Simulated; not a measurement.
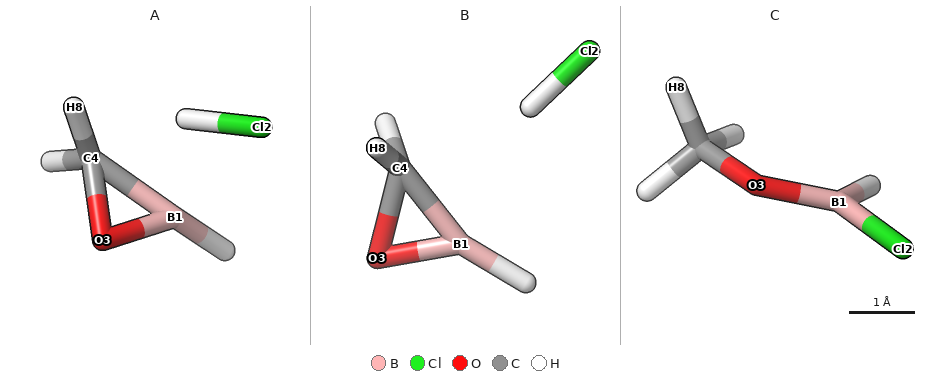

Three geometries of CH4BClO: a saddle point and the two minima that it joins, in shuffled order. A stick model, seen at a tilt. Sticks join atoms that are closer than about 1.2 times the sum of their covalent radii (a little more with hydrogen).

Stationary points at PBE0-D4/def2-TZVP, single-point energies with PBE0-D4, CAM-B3LYP-D4, SPW92 (LDA), B97M-V, B3LYP-D4, CCSD(T)/CBS (def2-TZVPP where no basis is named). The energies are electronic, without zero-point or thermal terms, and both ends are the minima reached downhill from the saddle, with any fragments still in contact. CCSD(T)/CBS stands for a frozen-core estimate: MP2 correlation extrapolated from def2-TZVPP and def2-QZVPP, CCSD(T) minus MP2 from the smaller set.

### Which frame is the transition state, what reaction does it lead through, and what barrier is to be expected?

Frame A is the saddle point. Counted by bonded pieces, C holds CH₄BClO and B holds CH₃BO + HCl. From C over the saddle to B, bonds form: B–C (2.40 → 1.59 → 1.52 Å), Cl–H (4.27 → 1.47 → 1.29 Å). Bonds break: B–Cl (1.76 → 2.25 → 3.70 Å), C–H (1.09 → 1.63 → 2.26 Å). The saddle has one imaginary mode, 822i cm⁻¹. With PBE0-D4 the barrier is 71.6 kcal/mol from C and 12.8 kcal/mol from B, and B lies 58.8 kcal/mol above C. By Pauling bond orders of the changing bonds the saddle lies closer to B, the higher end, as Hammond's postulate suggests.

| level | barrier from C (kcal/mol) | barrier from B (kcal/mol) | B less C (kcal/mol) |
| --- | --- | --- | --- |
| PBE0-D4 | 71.6 | 12.8 | 58.8 |
| CAM-B3LYP-D4 | 78.6 | 18.6 | 60.0 |
| SPW92 (LDA) | 62.5 | 3.1 | 59.4 |
| B97M-V | 74.3 | 16.4 | 57.9 |
| B3LYP-D4 | 76.0 | 17.3 | 58.7 |
| CCSD(T)/CBS | 76.9 | 18.3 | 58.6 |

Against CCSD(T)/CBS, B3LYP-D4 comes closest on the barrier from C (−0.9 kcal/mol) and SPW92 (LDA) misses most (−14.4 kcal/mol).

Time and hardware: 18 of the runs behind this (inputs of 8 atoms) needed 1.2 s to 1.8 min of wall time each (median 3.6 s), on 2 threads of Arm Neoverse V1. Among them: PBE0-D4/def2-TZVPP (3 runs), 3.2 to 3.4 s each; B3LYP-D4/def2-TZVPP (3 runs), 3.4 to 3.5 s each; CAM-B3LYP-D4/def2-TZVPP (3 runs), 3.7 to 4.4 s each; B97M-V/def2-TZVPP (3 runs), 8.5 to 11 s each; PBE0-D4/def2-TZVP vibrational analysis (3 runs), 1.7 to 1.8 min each. This isn't a like-for-like benchmark. The hosts were shared with other jobs. The program was a development build.
